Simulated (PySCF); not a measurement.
## Electronic structure of C5H9O3 (doublet) in real space

```yaml
atoms:
  - { symbol: C, position_ang: [-1.4373, -1.2445, -1.0058] }
  - { symbol: C, position_ang: [-1.0676, -0.9128, 0.3718] }
  - { symbol: O, position_ang: [-1.8904, 0.0949, 0.9434] }
  - { symbol: C, position_ang: [-1.1365, 1.2662, 0.9828] }
  - { symbol: O, position_ang: [0.1844, 0.8712, 1.2491] }
  - { symbol: C, position_ang: [0.3851, -0.2968, 0.5046] }
  - { symbol: O, position_ang: [0.8831, -0.0581, -0.7714] }
  - { symbol: C, position_ang: [2.2153, 0.4152, -0.7769] }
  - { symbol: H, position_ang: [-1.9418, -0.5197, -1.6106] }
  - { symbol: H, position_ang: [-1.1322, -2.1785, -1.4300] }
  - { symbol: H, position_ang: [-1.1287, -1.7978, 1.0198] }
  - { symbol: H, position_ang: [-1.1877, 1.8046, 0.0183] }
  - { symbol: H, position_ang: [-1.4907, 1.9030, 1.7961] }
  - { symbol: H, position_ang: [1.0749, -0.9354, 1.0779] }
  - { symbol: H, position_ang: [2.2985, 1.3599, -0.2328] }
  - { symbol: H, position_ang: [2.8882, -0.3216, -0.3241] }
  - { symbol: H, position_ang: [2.4764, 0.5624, -1.8220] }
```

Geometry: GFN2-xTB.

The calculation used PySCF 2.14.0, density-fitted response routines, UKS B3LYP, pcH-1 on C H O, non-relativistic, mean-field spin-orbit, GIAO.

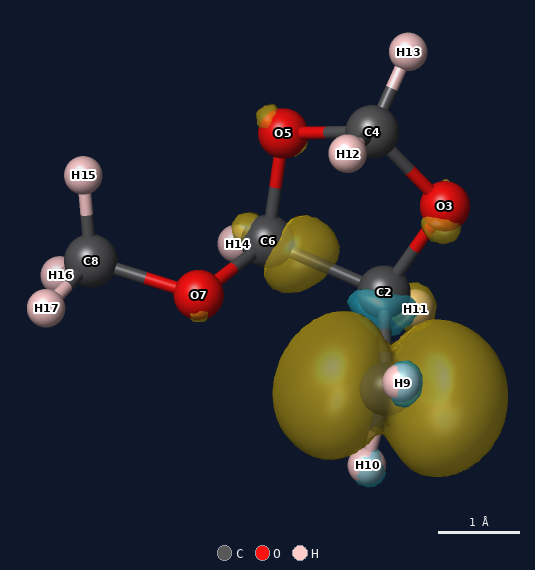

Figure 1. Isosurfaces of the spin density at +0.03 (yellow) and −0.03 e/Å³ (cyan), seen across its widest extent.

Q: Where is the unpaired spin?

A: The unpaired spin (1 electron) lies mostly on C1 (about 0.7), in electrons by Hirshfeld's partition.

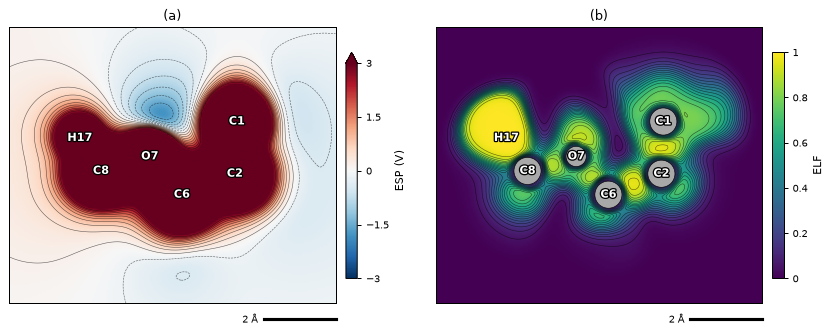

Figure 2. (a) molecular electrostatic potential; (b) electron localisation function on the plane of atoms C2, C6 and O7. Grey discs cover the atomic cores in the ELF map.

Q: Read the bonding off the picture.

A:
- Atoms in the plane: C, O and H.
- C–O (1.39 Å): the ELF peaks at about 0.90 between the atoms (a shared but strongly polarised pair).
- C–C (1.46 Å): the ELF peaks at about 0.95 between the atoms, as expected for a covalent bond.
- C–H (1.09 Å): the ELF climbs to about 1 towards the hydrogen, as it does in any bond to H (an ordinary covalent bond to hydrogen).
- C–C (1.58 Å): the ELF peaks at about 0.95 between the atoms, as expected for a covalent bond.
- The ELF also peaks beside O7, away from the bonds: non-bonding electrons, paired or unpaired.
- In this plane, outside the dense part of the molecule, the potential is most negative (−1.8 V) near O7.

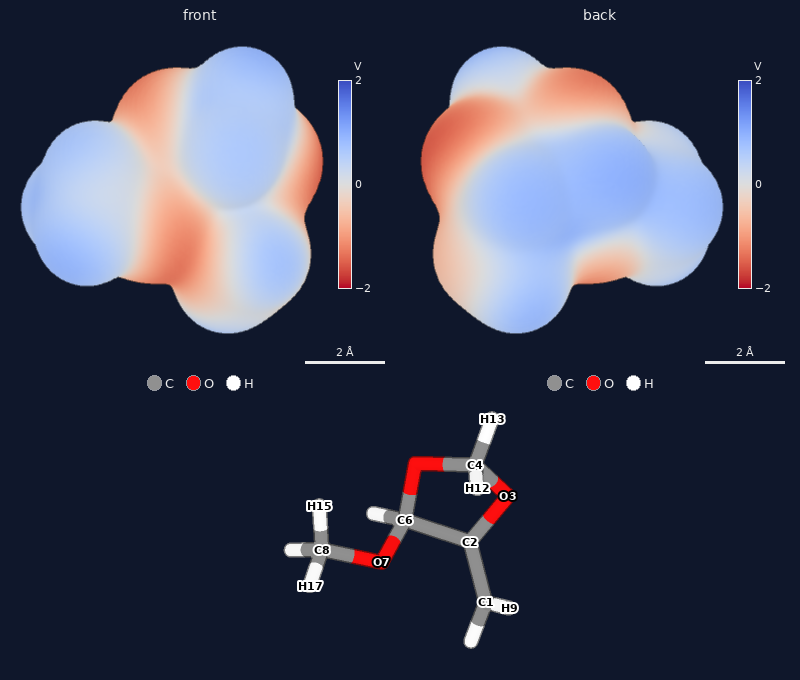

Figure 3. The molecular electrostatic potential painted on the density surface at 0.002 e/bohr³, seen from the front and from behind; red is negative and blue positive. The bare structure is drawn below in the same view.

Q: Which sites attract a positive test charge, and which a negative one?

A: A positive charge is drawn to the negative regions and a negative charge to the positive ones. The most negative region (about −1.5 V) lies over O3, the most positive (about +0.9 V) over H14. O3 is a likely acceptor of a hydrogen bond.

Cost: the PySCF run behind this (17 atoms in its input) took 88 s of wall time on one thread of Arm Neoverse V1, with a peak memory of 0.98 GiB. The host was shared with other jobs, which can slow a run.
